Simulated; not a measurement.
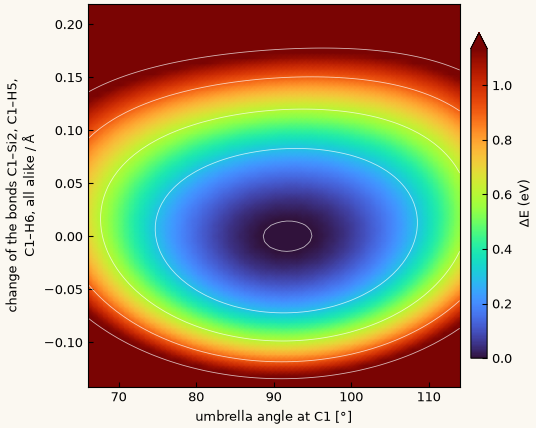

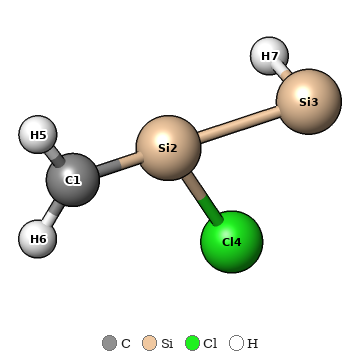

Energy landscape of CH₃ClSi₂. 
- First axis: umbrella angle at C1 (between each of its bonds and their common axis; 90 is planar). Second axis: change of the bonds C1–Si2, C1–H5, C1–H6, all alike.
- Nothing is relaxed (all other coordinates rigid).
- The scan uses a 15 × 15 grid.
- Points are written as (first, second).
- Energies are in eV, from the lowest grid point.
- Level of theory: RKS B3LYP-D4/def2-TZVP.

Drawn: a smooth colour map with a few white contour lines, one colour for all values above the top of the scale. Between grid points the surface is interpolated. The second picture is the structure at the lowest point.

Q: Describe this landscape.

A: The lowest grid point is at (93.4°, 0.013 Å). No other kind of well shows on this grid. The highest grid point, (66.0°, −0.142 Å), lies 2.34 eV above the lowest. Round the minimum the two coordinates are nearly uncoupled.

The values on the grid:

```csv
"second ↓, first →",66.0,69.4,72.9,76.3,79.7,83.1,86.6,90.0,93.4,96.9,100.3,103.7,107.1,110.6,114.0
0.219,1.99,1.94,1.89,1.85,1.81,1.78,1.76,1.73,1.72,1.70,1.70,1.71,1.72,1.76,1.80
0.193,1.72,1.65,1.59,1.54,1.49,1.46,1.43,1.40,1.39,1.38,1.38,1.40,1.43,1.47,1.54
0.167,1.47,1.38,1.31,1.25,1.20,1.15,1.12,1.10,1.08,1.08,1.09,1.12,1.15,1.21,1.29
0.142,1.25,1.15,1.06,0.99,0.93,0.88,0.85,0.82,0.81,0.82,0.83,0.87,0.92,0.99,1.08
0.116,1.05,0.94,0.84,0.76,0.69,0.64,0.60,0.57,0.56,0.57,0.59,0.64,0.70,0.78,0.88
0.090,0.89,0.76,0.65,0.56,0.48,0.43,0.38,0.36,0.35,0.36,0.39,0.44,0.51,0.61,0.73
0.064,0.77,0.63,0.50,0.40,0.32,0.26,0.21,0.19,0.18,0.20,0.23,0.29,0.37,0.48,0.61
0.039,0.70,0.55,0.41,0.30,0.21,0.14,0.09,0.07,0.06,0.08,0.13,0.19,0.28,0.41,0.55
0.013,0.69,0.52,0.37,0.25,0.15,0.08,0.03,0.00,0.00,0.02,0.07,0.15,0.25,0.38,0.54
−0.013,0.74,0.55,0.39,0.26,0.16,0.08,0.03,0.00,0.00,0.03,0.08,0.17,0.28,0.42,0.60
−0.039,0.86,0.67,0.49,0.35,0.24,0.16,0.10,0.08,0.08,0.11,0.17,0.26,0.38,0.54,0.73
−0.064,1.06,0.85,0.67,0.52,0.41,0.32,0.26,0.23,0.24,0.27,0.34,0.43,0.56,0.73,0.93
−0.090,1.37,1.15,0.95,0.80,0.67,0.58,0.52,0.49,0.50,0.53,0.61,0.71,0.85,1.03,1.25
−0.116,1.79,1.55,1.35,1.18,1.05,0.95,0.89,0.86,0.87,0.91,0.99,1.10,1.25,1.44,1.67
−0.142,2.34,2.09,1.87,1.70,1.56,1.46,1.39,1.36,1.37,1.42,1.50,1.62,1.78,1.98,2.22
```

Each point was launched as `dft run input.yaml --threads 1 --pin off --max-ram 2560MiB --backend cpu --events-out ev --progress --plain --runs-dir out`. Time for the 225 points that were run: 22 min on 1 thread of Intel(R) Xeon(R) Platinum 8375C CPU @ 2.90GHz (Ice Lake), on a shared host.
